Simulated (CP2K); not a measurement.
# CH4ClFOSi (SMILES C[Si](O)(F)Cl): GFN2-xTB

Aim: the vertical ionisation energy of CH4ClFOSi at GFN2-xTB, from 2 runs. 

Program for the calculation: CP2K 2026.2.

7 further runs of the same task are left out: 2 that didn't finish, 5 set aside as unsound or not needed. Runs told in other sessions of the task aren't counted.

## (1) The structure to begin with

The species is CH4ClFOSi (9 atoms), meant as a singlet with charge 0. SMILES: `C[Si](O)(F)Cl`. Geometry: relaxed at PBE0-D4/def2-TZVP. This is one conformer, not always the lowest.

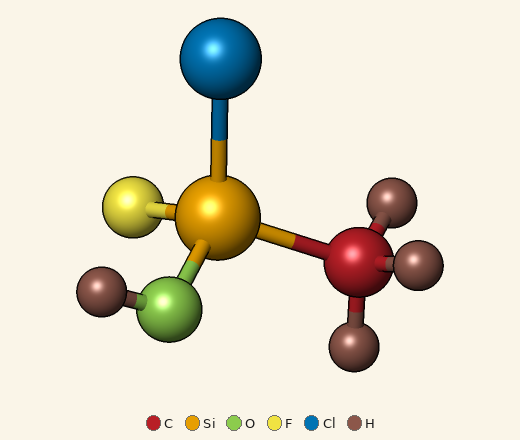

Viewed from a chosen angle; carbon red, silicon amber, oxygen green, fluorine yellow, chlorine blue, hydrogen brown.

## (2) A single-point energy at GFN2-xTB

run.inp

```
&GLOBAL
   PROJECT_NAME run
   RUN_TYPE ENERGY
   PRINT_LEVEL MEDIUM
&END GLOBAL

&FORCE_EVAL
   METHOD QS
   &DFT
      &QS
         METHOD XTB
         EPS_DEFAULT 1.0E-10
         &XTB
            GFN_TYPE TBLITE
            &TBLITE
               METHOD GFN2
            &END TBLITE
            CHECK_ATOMIC_CHARGES F
         &END XTB
      &END QS
      &POISSON
         PERIODIC NONE
         POISSON_SOLVER ANALYTIC
      &END POISSON
      # SCF settings
      &SCF
         SCF_GUESS ATOMIC
         EPS_SCF 1.0E-06
         MAX_SCF 150
         ADDED_MOS 8
         &DIAGONALIZATION
            ALGORITHM STANDARD
         &END DIAGONALIZATION
         &MIXING
            METHOD DIRECT_P_MIXING
            ALPHA 0.4
         &END MIXING
         &SMEAR ON
            METHOD FERMI_DIRAC
            ELECTRONIC_TEMPERATURE [K] 300
         &END SMEAR
      &END SCF
      # extra output
      &PRINT
         &MOMENTS
            PERIODIC F
            REFERENCE COM
            MAX_MOMENT 1
         &END MOMENTS
         &MO ON
            ENERGIES T
            OCCUPATION_NUMBERS T
            NDIGITS 6
            &EACH
               QS_SCF 0
            &END EACH
            ADD_LAST NUMERIC
         &END MO
         &HIRSHFELD OFF
         &END HIRSHFELD
      &END PRINT
   &END DFT
   &SUBSYS
      # vacuum box
      &CELL
         ABC 11.7 11.3 10.9
         PERIODIC NONE
      &END CELL
      &COORD
         C     -1.142400    -0.178600     0.512200
         Si     0.561300     0.218400    -0.038000
         O      1.048100    -0.886600    -1.122500
         F      1.553300     0.230300     1.206200
         Cl     0.689400     2.097500    -0.845100
         H     -1.833600    -0.141900    -0.331500
         H     -1.476300     0.534700     1.267700
         H     -1.171800    -1.182300     0.942400
         H      1.860700    -0.738000    -1.608600
      &END COORD
      &TOPOLOGY
         &CENTER_COORDINATES
         &END CENTER_COORDINATES
      &END TOPOLOGY
   &END SUBSYS
&END FORCE_EVAL
```

The run is started by

```sh
$ OMP_NUM_THREADS=1 cp2k.psmp run.inp > run.out
```

The program printed:

```text
CP2K| version string:                                       CP2K version 2026.2
[...]
 GLOBAL| Method name                                                        CP2K
[...]
 GLOBAL| Run type                                                         ENERGY
[...]
                             - Atoms:                                          9
[...]
                             - Spherical basis functions:                     34
[...]
 Number of electrons:                                                         32
[...]
  *** SCF run converged in    20 steps ***
[...]
  Fermi energy:                                                -0.18305229729727
[...]
 TB_DIPOLE| Moment [Debye]         -0.45191382      -1.56967677      -0.62392852
 TB_DIPOLE| Derivative [a.u.]       0.00000000       0.00000000       0.00000000
[...]
 ENERGY| Total FORCE_EVAL ( QS ) energy [hartree]            -19.403060550855635
[...]
```

It took 0.95 s on 1 thread of Intel Xeon Platinum 8488C (Sapphire Rapids), shared host; peak memory 0.19 GiB.

## (3) The doublet cation

molecule.inp

```
&FORCE_EVAL
 METHOD Quickstep
 &DFT
  CHARGE 1
  MULTIPLICITY 2
  UKS T
  &QS
   METHOD XTB
   EPS_DEFAULT 1.0E-10
   &XTB
    GFN_TYPE TBLITE
    &TBLITE
     METHOD GFN2
    &END TBLITE
    CHECK_ATOMIC_CHARGES F
   &END XTB
  &END QS
  &POISSON
   PERIODIC NONE
   POISSON_SOLVER ANALYTIC
  &END POISSON
  &SCF
   SCF_GUESS ATOMIC
   EPS_SCF 1.0E-06
   MAX_SCF 150
   ADDED_MOS 8
   &DIAGONALIZATION
    ALGORITHM STANDARD
   &END DIAGONALIZATION
   &MIXING
    METHOD DIRECT_P_MIXING
    ALPHA 0.4
   &END MIXING
   &SMEAR ON
    METHOD FERMI_DIRAC
    ELECTRONIC_TEMPERATURE [K] 300
    FIXED_MAGNETIC_MOMENT 1.0
   &END SMEAR
  &END SCF
  &PRINT
   &MOMENTS
    PERIODIC F
    REFERENCE COM
    MAX_MOMENT 1
   &END MOMENTS
   &MO ON
    ENERGIES T
    OCCUPATION_NUMBERS T
    NDIGITS 6
    &EACH
     QS_SCF 0
    &END EACH
    ADD_LAST NUMERIC
   &END MO
   &HIRSHFELD OFF
   &END HIRSHFELD
  &END PRINT
 &END DFT
 &SUBSYS
  &CELL
   ABC 11.7 11.3 10.9
   PERIODIC NONE
  &END CELL
  &COORD
   C     -1.142400    -0.178600     0.512200
   Si     0.561300     0.218400    -0.038000
   O      1.048100    -0.886600    -1.122500
   F      1.553300     0.230300     1.206200
   Cl     0.689400     2.097500    -0.845100
   H     -1.833600    -0.141900    -0.331500
   H     -1.476300     0.534700     1.267700
   H     -1.171800    -1.182300     0.942400
   H      1.860700    -0.738000    -1.608600
  &END COORD
  &TOPOLOGY
   &CENTER_COORDINATES
   &END CENTER_COORDINATES
  &END TOPOLOGY
 &END SUBSYS
&END FORCE_EVAL

&GLOBAL
 PROJECT_NAME molecule
 RUN_TYPE ENERGY
 PRINT_LEVEL MEDIUM
&END GLOBAL
```

The run is started by

```sh
$ OMP_NUM_THREADS=1 cp2k.psmp -i molecule.inp > molecule.out 2>&1
```

The program printed:

```text
CP2K| version string:                                       CP2K version 2026.2
[...]
 GLOBAL| Method name                                                        CP2K
[...]
 GLOBAL| Run type                                                         ENERGY
[...]
                             - Atoms:                                          9
[...]
                             - Spherical basis functions:                     34
[...]
 Number of electrons:                                                         16
[...]
  *** SCF run converged in    30 steps ***
[...]
  Fermi energy:                                                -0.52966236562258
[...]
 TB_DIPOLE| Moment [Debye]         -2.65767999      -1.22609035      -0.79294542
 TB_DIPOLE| Derivative [a.u.]       0.00000000       0.00000000       0.00000000
[...]
 ENERGY| Total FORCE_EVAL ( QS ) energy [hartree]            -18.859394174766724
[...]
```

Wall time 1 s (1 thread of Intel Xeon Platinum 8488C (Sapphire Rapids), shared host); peak memory 0.19 GiB.

## (4) Outcome

At GFN2-xTB:

```
                                                    quantity          value
                             singlet CH4ClFOSi: total energy   -19.40306 Eh
singlet CH4ClFOSi: dipole moment (from atomic charges alone)         1.75 D
                              singlet CH4ClFOSi: HOMO energy      -11.71 eV
                              singlet CH4ClFOSi: LUMO energy       -4.10 eV
                            singlet CH4ClFOSi: HOMO–LUMO gap        7.61 eV
                        singlet CH4ClFOSi: dispersion energy  -14.62 kJ/mol
                                doublet cation: total energy   -18.85939 Eh
          doublet cation: HOMO energy (highest over α and β)      -18.02 eV
           doublet cation: LUMO energy (lowest over α and β)      -17.87 eV
                           doublet cation: dispersion energy  -12.82 kJ/mol
          vertical ionisation energy (to the doublet cation)      14.794 eV
```

Removing an electron at fixed nuclei costs 14.79 eV (1427 kJ/mol). xTB total energies overstate such differences by several eV unless an empirical shift is taken off; none is applied here. The dipole (singlet CH4ClFOSi) comes from point charges on the atoms alone, without atomic dipoles, so it is partial.
